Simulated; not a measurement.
# Nb2N: single-point calculation

The run: single-point calculation of Nb2N (slab, 6 atoms in the cell). Method and program: DFT PBE+D3(BJ), scalar-relativistic, plane waves, PAW, PAW set soft_1, no spin polarisation.

Figures and captions count atoms from 1; the log counts them from 0 in places.

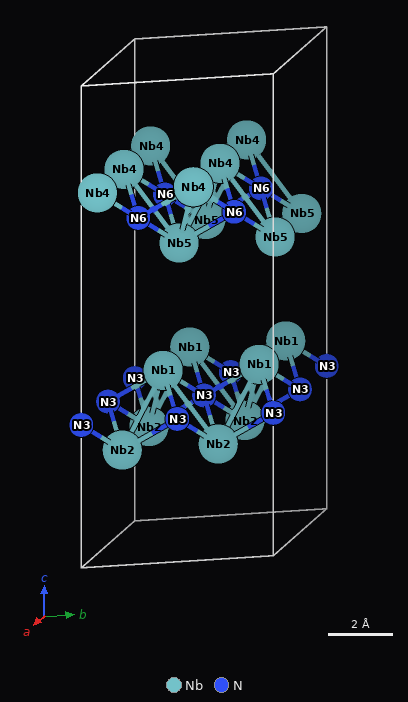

*The structure (ball-and-stick view of the 2 × 2 repeat of the cell, with the vacuum cut short, seen slightly off an axis; atoms are numbered from 1 in the order of the input).*

### Input file
```yaml
crystal:
  lattice:
    - [3.1149508386, 0.0, 0.0]
    - [-1.5574754193, 2.6976265578, 0.0]
    - [0.0, 0.0, 22.0289402058]
  atoms:
    - { symbol: Nb, position: [0.3333333333, 0.6666666667, 0.3070719717] }
    - { symbol: Nb, position: [0.6666666667, 0.3333333333, 0.2042767359] }
    - { symbol: "N", position: [0.0, 0.0, 0.2556743538] }
    - { symbol: Nb, position: [0.0, 1.1666666667, 0.5959860113] }
    - { symbol: Nb, position: [0.3333333333, 0.8333333333, 0.4931907755] }
    - { symbol: "N", position: [-0.3333333333, 0.5, 0.5445883934] }
basis:
  ecutwfc: 420
kpoints:
  mp_grid: { grid: [12, 12, 1] }
hamiltonian:
  xc: pbe
  pseudopotentials: { kind: paw, paw: { folder: soft_1 } }
  dispersion: d3bj
scf:
  occupations: { method: gaussian, width: 0.1 }
output:
  forces: true
  eigenvalues: true
efield:
  axis: 3
  dipole_correction: true
  ramp_width: 0.04
```

Hardware: 1 thread of Arm Neoverse N1, 98 GiB of memory available, shared host.

Command:
```bash
dft run input.yaml --threads 1 --pin off --max-ram 3072MiB --backend cpu --events-out ev --progress --plain --runs-dir out
```

### What the program printed
```
Engine: dft, aarch64-unknown-linux-gnu
Pseudopotentials: kind: paw
Pseudopotential: Nb, paw, valence charge 13, recommended cutoff 420 eV (normal), [file]
Pseudopotential: N, paw, valence charge 5, recommended cutoff 420 eV (normal), [file]
Functional definition: PBE
  parameter kappa = 0.804
  parameter beta = 0.06672455060314922
  exchange = pbe_x(kappa = kappa, mu = beta*pi^2/3)
  correlation = pbe_c(beta = beta)
Crystal: 6 atoms, lattice volume = 185.109 Å³
Basis set: ecut = 420 eV, 3577 PW (Γ), exchange–correlation on 48×48×300 points (8 copies of the dense FFT grid, shifted against one another)
Bands: 38, of which v1, the nominal top of the filled ones, is band 31 counted from 1 (30 counted from 0)
Symmetry: 1 space group operations
k-points: 74 of 144 (time reversal used)
Non-local potential: Nb, projectors of the file, l = 0: 3, l = 1: 2, l = 2: 2, l = 3: 1
Non-local potential: N, projectors of the file, l = 0: 2, l = 1: 2, l = 2: 1
PAW form: soft (Blöchl's): semilocal exchange-correlation on the pseudo side does not see the compensation charge
PAW one-centre angular grid: Nb, 590 points (default); XC on 64 Gauss nodes
PAW one-centre angular grid: N, 110 points (default); XC on 64 Gauss nodes
Initial density: superposition of atomic densities (neutral atoms: chi_scale 0, normalization atom)
Initial wavefunctions: pseudopotential atomic-orbital guess
Functional: x = pbe(κ = 0.804, μ = 0.2195149727645171), c = pbe(β = 0.06672455060314922)
SCF iter   1: F=—  HF=-18988.244771 eV  |F-HF|=—  |Δ(HF+E_count)|=         —  Δρ=1.11e-1  dr2=3.90e1  ethr=3.10e-3  p=-0.000 e·Å  D=-7.97e-8 V/Å  ΔV_dip=0.00 eV  dr2_dipole=3.13e-8  V_vac-E_F(+/−)=5.74/5.74 eV  ⟨swp⟩=7.6  Hψ=14093  notcnv=0
efield: sawtooth ramp at fractional position 0.8801 (placed from the atoms, in the widest stretch of the axis that holds none; the zero of the levels goes with the place), width 0.0400; the density the first Hamiltonian is built on has a dipole p = -0.000 e·Å; the dipole correction subtracts the counter field D = -7.97e-8 V/Å, which shifts the + side's vacuum level by +0.00 eV against the − side's; the planar-averaged density in the ramp window peaks in size at 3.3e-6 e/Å³
preconditioner: auto → LDOS  [metal: Δε(μ)=0.011 eV  Ē_g=6.587 eV  σ=0.100 eV  W_gap=0.06  n_scr=14 (ndim 8)  ℏωp=13.9 eV  f_vac=0.420  D(μ)=6.24/eV (n_scr^D=46)  β→1.0]
SCF iter   2: F=—  HF=-18979.634595 eV  |F-HF|=—  |Δ(HF+E_count)|=    8.61e0  Δρ=3.60e-2  dr2=4.93e0  ethr=3.10e-3  p=-0.000 e·Å  D=-6.88e-5 V/Å  ΔV_dip=0.00 eV  dr2_dipole=1.11e-4  V_vac-E_F(+/−)=5.07/5.07 eV  ⟨swp⟩=4.3  Hψ=7837  notcnv=0  defer=88
SCF iter   3: F=—  HF=-18979.633239 eV  |F-HF|=—  |Δ(HF+E_count)|=   1.36e-3  Δρ=1.94e-2  dr2=1.84e0  ethr=3.10e-3  p=0.000 e·Å  D=6.90e-5 V/Å  ΔV_dip=-0.00 eV  dr2_dipole=5.91e-5  V_vac-E_F(+/−)=4.47/4.47 eV  ⟨swp⟩=3.3  Hψ=5908  notcnv=0  defer=88
SCF iter   4: F=—  HF=-18979.404100 eV  |F-HF|=—  |Δ(HF+E_count)|=   2.29e-1  Δρ=3.41e-3  dr2=6.20e-2  ethr=2.97e-3  p=-0.000 e·Å  D=-2.35e-5 V/Å  ΔV_dip=0.00 eV  dr2_dipole=1.58e-5  V_vac-E_F(+/−)=4.54/4.54 eV  ⟨swp⟩=2.1  Hψ=4733  notcnv=0  defer=91
SCF iter   5: F=—  HF=-18979.398163 eV  |F-HF|=—  |Δ(HF+E_count)|=   5.94e-3  Δρ=1.41e-3  dr2=4.76e-3  ethr=1.00e-4  p=0.000 e·Å  D=7.29e-6 V/Å  ΔV_dip=-0.00 eV  dr2_dipole=5.99e-8  V_vac-E_F(+/−)=4.62/4.62 eV  ⟨swp⟩=3.4  Hψ=6015  notcnv=0  defer=91
SCF iter   6: F=—  HF=-18979.397968 eV  |F-HF|=—  |Δ(HF+E_count)|=   1.95e-4  Δρ=2.78e-4  dr2=1.33e-4  ethr=7.68e-6  p=-0.000 e·Å  D=-3.54e-5 V/Å  ΔV_dip=0.00 eV  dr2_dipole=1.26e-7  V_vac-E_F(+/−)=4.59/4.59 eV  ⟨swp⟩=2.1  Hψ=4349  notcnv=0  defer=91
SCF iter   7: F=—  HF=-18979.398035 eV  |F-HF|=—  |Δ(HF+E_count)|=   6.72e-5  Δρ=7.26e-5  dr2=1.99e-5  ethr=2.15e-7  p=0.000 e·Å  D=9.40e-6 V/Å  ΔV_dip=-0.00 eV  dr2_dipole=7.60e-8  V_vac-E_F(+/−)=4.58/4.58 eV  ⟨swp⟩=2.3  Hψ=4980  notcnv=0  defer=91
SCF iter   8: F=—  HF=-18979.397900 eV  |F-HF|=—  |Δ(HF+E_count)|=   1.35e-4  Δρ=1.72e-5  dr2=1.15e-6  ethr=3.20e-8  p=-0.000 e·Å  D=-3.91e-6 V/Å  ΔV_dip=0.00 eV  dr2_dipole=1.08e-10  V_vac-E_F(+/−)=4.58/4.58 eV  ⟨swp⟩=3.0  Hψ=5267  notcnv=0  defer=91
SCF iter   9: F=-18979.397901 eV  HF=-18979.397901 eV  |F-HF|=4.41e-9  |Δ(HF+E_count)|=   2.90e-7  Δρ=4.59e-6  dr2=3.69e-8  ethr=1.61e-10  p=0.000 e·Å  D=2.17e-6 V/Å  ΔV_dip=-0.00 eV  dr2_dipole=9.73e-10  V_vac-E_F(+/−)=4.58/4.58 eV  ⟨swp⟩=15.4  Hψ=16968  notcnv=0
SCF 1 converged in 9 iterations: F = -18979.397901 eV  dr2 = 3.69e-8
  greatest PAW one-centre occupation: 0.998 electrons in one spin orbital (limit 2), on the Nb atom at site 3 (counted from 0), in its partial waves of l = 0
SCF converged after 9 iterations
Free energy (F): -18979.397901 eV
Harris-Foulkes:  -18979.397901 eV  (|F-HF|=4.41e-9)
Internal energy: -18979.379470 eV  (E = F + TS)
E sigma→0 (E₀):  -18979.388685 eV
Entropy (-TS):   -0.018431 eV (-3.072 meV/atom)
Fermi energy:    5.774567 eV
Dipole field:    D = -0.000041 V/Å  (p = -0.000042 e·Å, saw-weighted, corrected)
Work function:   Φ+ = 4.5782 eV   Φ− = 4.5773 eV
Levels:          The Fermi level and band energies are counted from a zero that moves with the ramp; work functions are not
--- Per-component energies (eV) ---
  E_band       = -1010.390914
  E_kinetic    = 1748.136685
  E_local      = -38755.686765  (includes V_loc(G=0)·N_el)
  E_nonlocal   = 447.928567
  E_hartree    = 18504.253318
  E_xc         = -779.116379
  E_vxc        = -949.895506  (∫ρ·V_xc dr)
  E_paw        = -12583.851138  (= ΣΔE_a)
  E_vpaw       = -509.372469  (= ΣTr[D̂ρ^β])
  E_aug_tail   = 0.001902  (compensation charges beyond the density's cutoff)
  E_efield     = 0.000000  (sawtooth field / dipole correction)
  E_vefield    = 0.000000  (∫n·V_field dr)
  E_ewald      = 12441.184179
  E_disp       = -2.229839  (pairwise vdW)
  E_smearing   = -0.018431  (= −TS)
  E_closure    = 0.000000  (closes the sum)
  Σ components = -18979.397901   (vs F -18979.397901, Δ=0.00e0)
--- Forces (eV/Å), atoms counted from 1 ---
  atom   1  Nb     0.03966917    -0.07005951     0.85234690
  atom   2  Nb    -0.00723611     0.01484405    -0.13637983
  atom   3  N      0.00713505    -0.03317834     0.13360324
  atom   4  Nb     0.00723626    -0.01484399     0.13644439
  atom   5  Nb    -0.03966925     0.07006013    -0.85240445
  atom   6  N     -0.00713398     0.03317824    -0.13362903
  max |Σ_I F_I| component: 1.88e-5 eV/Å
--- Band table (eV; the first three rows and the last of 74) ---
  k-point 0: bands = ["-49.8440", "-49.8438", "-49.6842", "-49.6840", "-26.4948", "-26.4906", "-25.5836", "-25.5786", "-25.5684", "-25.5683", "-25.5655", "-25.5654", "-25.4494", "-25.4493", "-25.4470", "-25.4469", "-10.7244", "-10.7205", "-2.0242", "-2.0067", "-0.7378", "-0.7373", "-0.7371", "-0.7363", "3.2592", "4.2772", "4.5386", "4.8172", "4.8174", "4.8220", "4.8236", "5.0671", "5.0752", "6.7174", "6.7283", "6.7308", "6.7400", "6.9153"]
  k-point 1: bands = ["-49.8359", "-49.8358", "-49.6809", "-49.6808", "-26.4825", "-26.4785", "-25.6616", "-25.6595", "-25.5865", "-25.5863", "-25.5482", "-25.5451", "-25.4872", "-25.4868", "-25.4496", "-25.4494", "-10.6923", "-10.6889", "-1.8715", "-1.8551", "-0.8597", "-0.8499", "-0.7032", "-0.7030", "3.3917", "4.3319", "4.3472", "4.5214", "4.7152", "4.9444", "4.9519", "5.1204", "5.1390", "6.0488", "6.2760", "6.6599", "6.6770", "7.1777"]
  k-point 2: bands = ["-49.8135", "-49.8133", "-49.6725", "-49.6724", "-26.4516", "-26.4481", "-25.8158", "-25.8143", "-25.6364", "-25.6362", "-25.5978", "-25.5971", "-25.5408", "-25.5376", "-25.4597", "-25.4595", "-10.6176", "-10.6153", "-1.5116", "-1.4958", "-1.0661", "-1.0468", "-0.6231", "-0.6228", "3.4916", "3.7103", "3.8859", "4.6065", "4.6818", "4.9956", "5.1893", "5.2894", "5.3032", "5.9689", "6.2991", "6.7354", "6.7561", "7.3290"]
  k-point 73: bands = ["-49.7053", "-49.7051", "-49.6531", "-49.6530", "-26.4951", "-26.4947", "-26.3261", "-26.3254", "-25.8135", "-25.8133", "-25.8113", "-25.8092", "-25.6417", "-25.6387", "-25.5284", "-25.5282", "-10.4985", "-10.4982", "-1.6824", "-1.6760", "-0.5017", "-0.4987", "-0.2606", "-0.2602", "2.1408", "2.1445", "5.0762", "5.5032", "5.5684", "5.7567", "6.8376", "6.9795", "7.1518", "7.4896", "7.5091", "7.7189", "7.7416", "7.9214"]
```

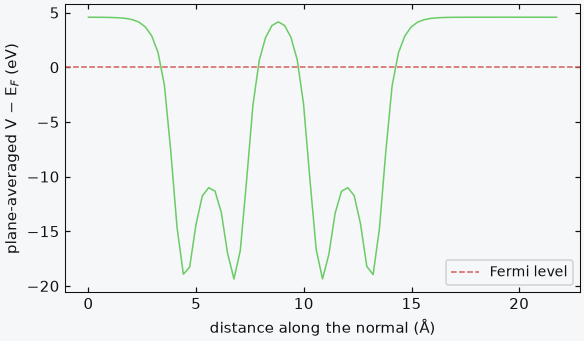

*Plane average of the electrostatic potential energy of an electron across the cell, from the Fermi level.*

The vacuum level lies 4.58 eV above the Fermi level.

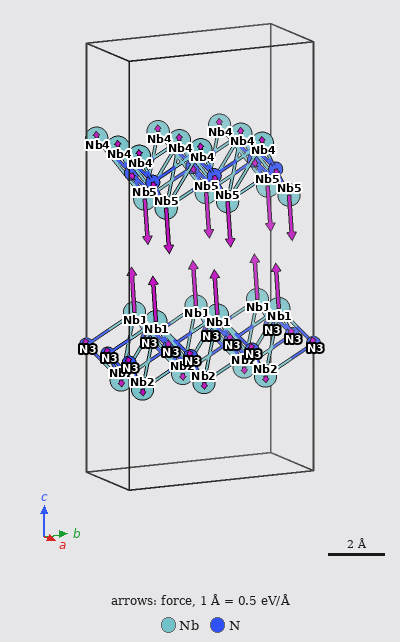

*Forces on the atoms as pink arrows (ball-and-stick view of the 2 × 3 repeat of the cell, with the vacuum cut short, seen slightly off an axis; atoms are numbered from 1 in the order of the input).*

The largest act on Nb1, Nb5 (0.86 eV/Å). The geometry is not a stationary point of this energy.

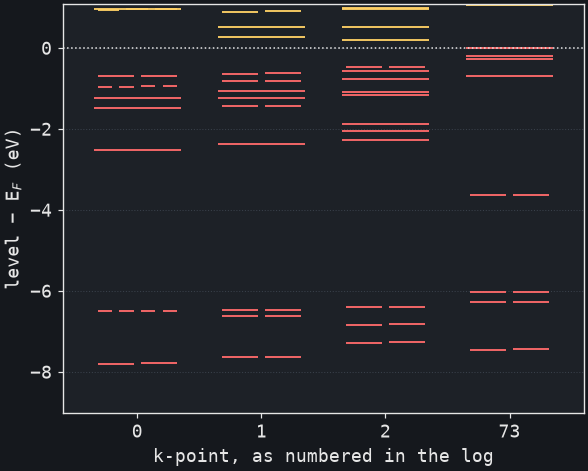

*Kohn–Sham levels near the Fermi level (dotted) at the few k-points that the log prints; levels within 0.02 eV of each other stand side by side.*

The system is metallic on the full mesh.

### Summary

- outcome: converged
- electrons treated: 62
- free energy: −18979.3979 eV
- work function, top face: 4.58 eV
- work function, bottom face: 4.58 eV
- Fermi energy: 5.775 eV
- gap on the k-point mesh: none (metallic)
- work function (upper face): 4.58 eV
- largest force (length of the vector): 0.856 eV/Å
- wall time: 84 s
- peak memory: 0.6 GiB
